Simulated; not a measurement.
GeSb (slab)

```cif
data_structure
_symmetry_space_group_name_H-M 'P 1'
_symmetry_Int_Tables_number 1
_cell_length_a 4.0458
_cell_length_b 4.0458
_cell_length_c 19.8342
_cell_angle_alpha 90.000
_cell_angle_beta 90.000
_cell_angle_gamma 120.000
_cell_volume 281.16
loop_
_atom_site_label
_atom_site_type_symbol
_atom_site_fract_x
_atom_site_fract_y
_atom_site_fract_z
_atom_site_occupancy
Ge1 Ge 0.33333 0.66667 0.26138 1
Ge2 Ge 0.66667 0.33333 0.22688 1
Sb1 Sb 0.00000 0.00000 0.55632 1
Sb2 Sb 0.66667 0.33333 0.47314 1
```

PAW files of the earlier set (soft_1).

The calculation used DFT PBE+D3(BJ), scalar-relativistic, plane waves, PAW.

In a PAW calculation such maps are meaningful between the atoms, not at the nuclei.

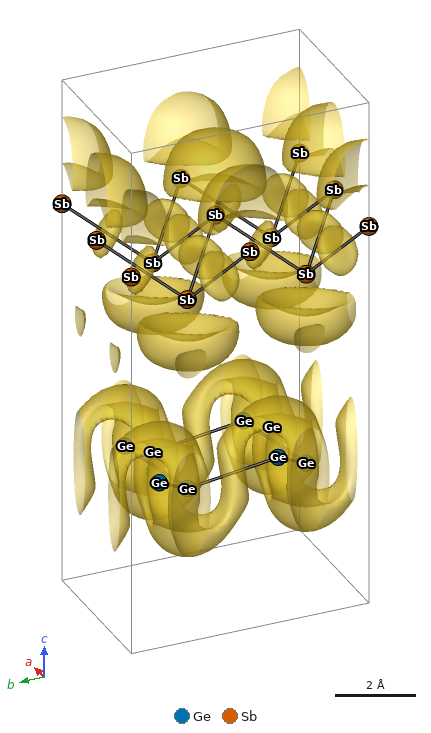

Figure 1. Isosurface of the ELF at 0.6 (yellow), seen at an oblique angle. Core shells and regions of very low density are left out. Sticks mark near contacts.

### Where are the electrons localised?

The surface consists of three regions between bonded Sb–Sb atoms (shared pairs), two lobes on Sb, pointing away from the bonds (lone pairs) and sheets that run through the cell in two directions, counted in one cell of 4 atoms. Counts are for one cell; the picture repeats the cell along the surface. Along the contacts the grid gives the following. Ge–Ge (2.43 Å): the ELF peaks at about 0.75 between the atoms. Sb–Sb (2.86 Å): the ELF peaks at about 0.70 between the atoms.

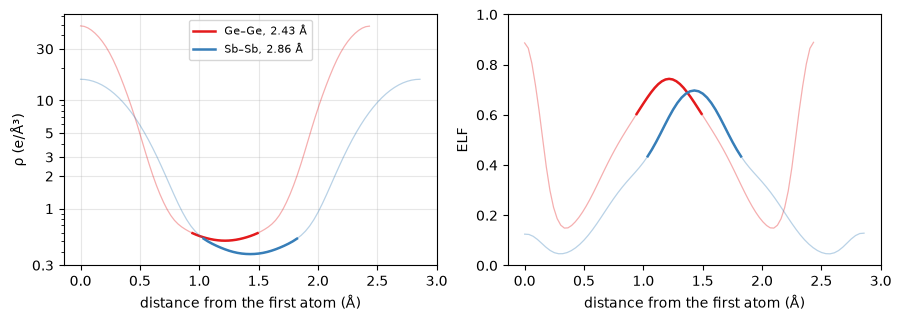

Figure 2. Valence charge density (pseudo) and ELF along straight lines between neighbouring atoms. Thin, pale parts lie inside the atomic spheres.

### Compare the contacts.

Ge–Ge (2.43 Å): ρ at the midpoint is about 0.51 e/Å³; the ELF peaks at about 0.75 between the atoms.
Sb–Sb (2.86 Å): ρ is about 0.38 e/Å³ halfway; the ELF peaks at about 0.70 between the atoms.

Cost: the PBE+D3(BJ) single point behind this (4 atoms in its input) took 15 s (wall time) on one thread of Arm Neoverse V1, with a peak memory of 0.46 GiB. Command: `dft run input.yaml --threads 1 --pin off --max-ram 3072MiB --backend cpu --events-out ev --progress --plain --runs-dir out`. The host was shared with other jobs. The program was a development build.
